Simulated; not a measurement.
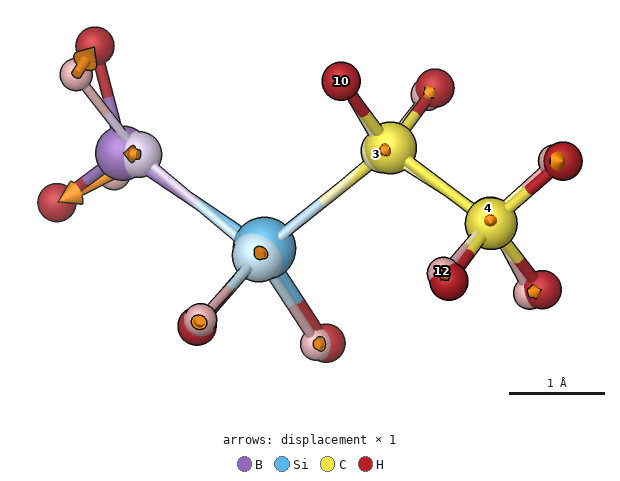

A relaxation of C₂H₉BSi (coarse preliminary run). The starting structure is drawn faded, the final one solid; orange arrows show the displacements, at their true length. The two geometries are superimposed by the best rigid fit.

A ball-and-stick model, seen from a free direction.

The start comes from a force field.

Method: RKS PBE-D4/def2-SVP. Settings: force threshold 0.03 eV/Å; at most 200 steps.

> Atoms of which element are displaced furthest, and by how much?

Hydrogen: up to 0.72 Å, against 0.20 Å for boron.

> Describe the change and its energy.

An H atom moves most after the best rigid fit: 0.72 Å. Largest moves by element: H 0.72 Å, B 0.20 Å, Si 0.15 Å, C 0.11 Å. Among the contacts that change: B–Si 1.889 → 2.012 Å, C–H 0.989 → 1.110 Å, H–Si 1.433 → 1.521 Å, C–Si 1.842 → 1.905 Å. Bond angles that change, for instance: B–Si–C 108.1° → 115.9°, B–Si–H 110.2° → 103.1°, H–C–H 113.7° → 107.2°. Among other motions, groups turn about B–Si by about 35°. After 10 accepted moves (12 points after the start) the energy has fallen by 70.6 kJ/mol. Largest force component: 6.7 eV/Å at the start, 0.0052 eV/Å at the end. The line search rejected the trial steps at points 9, 11 of the run, counted from 0. The forces were under the threshold at step 8 (counted from 0), but the run went on from there.

Cost: the run behind this (13 atoms in its input) needed 13 s on 4 threads of Arm Neoverse V2. Command: `dft run in.yaml --threads 4 --pin off --events-out ev --progress --plain --max-ram 10444MiB`. The host was shared with other jobs. The program was a development build.
